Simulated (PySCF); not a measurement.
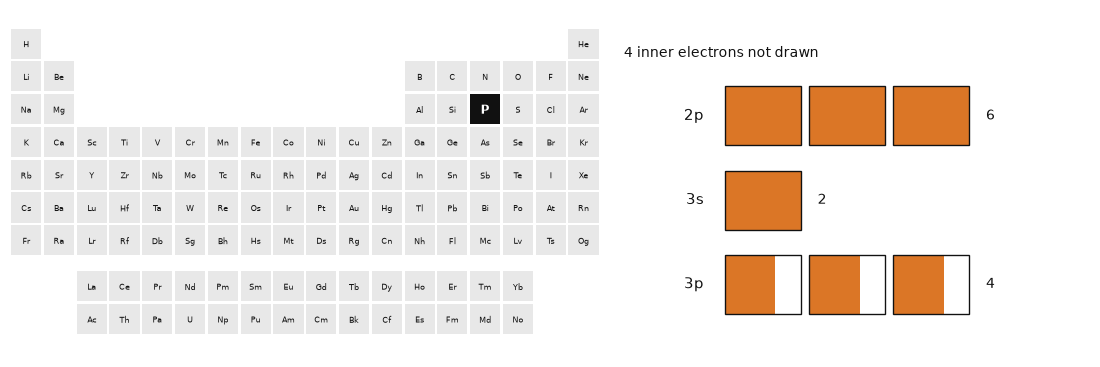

Left, the place of phosphorus in the periodic table; right, the outer shells of the nominal configuration: a box for each of the 2l + 1 orbitals, shaded by the share of the shell that is filled, with the electron count at the right.

# Atomic calculation for P⁻

- system: P⁻, configuration 1s2 2s2 2p6 3s2 3p4, multiplicity 3.
- method: unrestricted PBE, aug-cc-pV(T+d)Z, non-relativistic, point nucleus (PySCF)

Summary:

| quantity | value |
| --- | --- |
| outcome | converged; a filled orbital lies above zero |
| total energy | −341.140633 hartree |
| kinetic energy | 340.072435 hartree |
| ⟨S²⟩ | 2.008 |
| ⟨L²⟩ | 2.04 |
| SCF iterations | 7 |
| hardware | 1 CPU thread, shared host |

Notes:

The highest filled orbital (3p, 1.81 eV) lies above zero. That is common for anions, where the functional's self-interaction leaves the outer electrons unbound; only the finite basis holds them, so such levels depend on it.

Input:
```python
from pyscf import gto, scf, dft, mp, cc
import basis_set_exchange as bse
mol = gto.M(atom="P 0 0 0", charge=-1, spin=2, symmetry="D2h",
            basis=gto.basis.parse(bse.get_basis("aug-cc-pV(T+d)Z", elements=["P"], fmt="nwchem")))
mf = dft.UKS(mol, xc="PBE")
mf.irrep_nelec = {'Ag': (3, 3), 'B1u': (2, 1), 'B2u': (2, 2), 'B3u': (2, 1)}
mf.kernel()
```

The script is an equivalent of what the driver set up; the driver started from orbitals of its own, so the log can be shorter than this script's would be, and it computed the properties (radii, ⟨L²⟩, response) afterwards. It held the occupations shell by shell, which the script's counts by irreducible representation don't always enforce.

Output (extracts):
```
damping factor = 0
level_shift factor = 0
DIIS = <class 'pyscf.scf.diis.CDIIS'>
diis_start_cycle = 1
diis_space = 10
diis_damp = 0
SCF conv_tol = 1e-09
SCF conv_tol_grad = None
number electrons alpha = 9  beta = 7
XC functionals = PBE
    J. P. Perdew, K. Burke, and M. Ernzerhof.,  Phys. Rev. Lett. 77, 3865 (1996)
    J. P. Perdew, K. Burke, and M. Ernzerhof.,  Phys. Rev. Lett. 78, 1396 (1997)
    J. P. Perdew, K. Burke, and M. Ernzerhof.,  Phys. Rev. Lett. 77, 3865 (1996)
    J. P. Perdew, K. Burke, and M. Ernzerhof.,  Phys. Rev. Lett. 78, 1396 (1997)
cycle= 1 E= -341.140230257264  delta_E= -0.0087  |g|= 0.0275  |ddm|= 0.246
cycle= 2 E= -341.140384160383  delta_E= -0.000154  |g|= 0.0137  |ddm|= 0.0908
cycle= 3 E= -341.140416750781  delta_E= -3.26e-05  |g|= 0.0152  |ddm|= 0.075
cycle= 4 E= -341.140630036688  delta_E= -0.000213  |g|= 0.00122  |ddm|= 0.0334
cycle= 5 E= -341.140633116688  delta_E= -3.08e-06  |g|= 0.000315  |ddm|= 0.00815
cycle= 6 E= -341.140633251893  delta_E= -1.35e-07  |g|= 1.31e-05  |ddm|= 0.000981
cycle= 7 E= -341.140633252132  delta_E= -2.4e-10  |g|= 4.55e-06  |ddm|= 6.82e-05
converged SCF energy = -341.140633252132  <S^2> = 2.0082229  2S+1 = 3.0054769
```

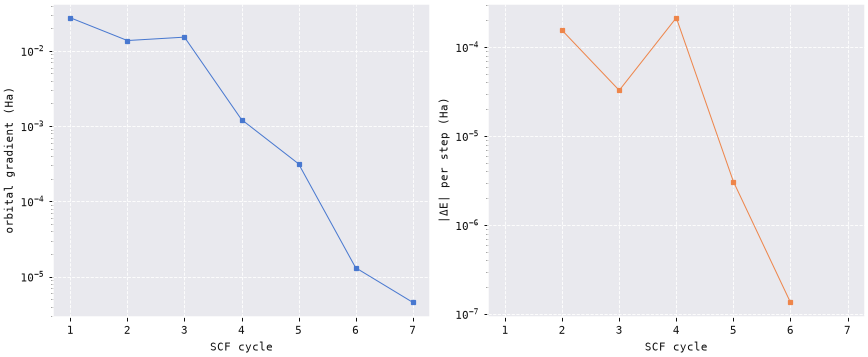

Convergence: orbital gradient and change of the energy from step to step (the smallest changes aren't drawn) against the SCF cycle. The residual falls almost steadily, with no more than small rises or pauses. It goes from 0.028 to 4.5×10⁻⁶ in 7 steps.

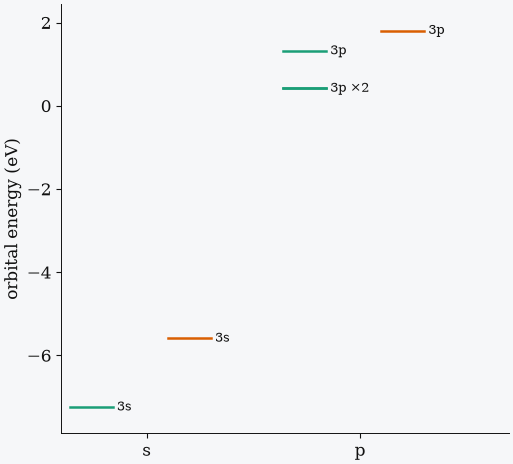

Orbital energies of the mean field, from the top down to −7.24 eV, by angular momentum, α spin at the left of each column and β at the right; ×n counts the orbitals under one label. The highest filled orbital is 3p β at 1.81 eV, the lowest empty one p β at 2.27 eV. A filled level above zero isn't a property of the atom (see the remarks).
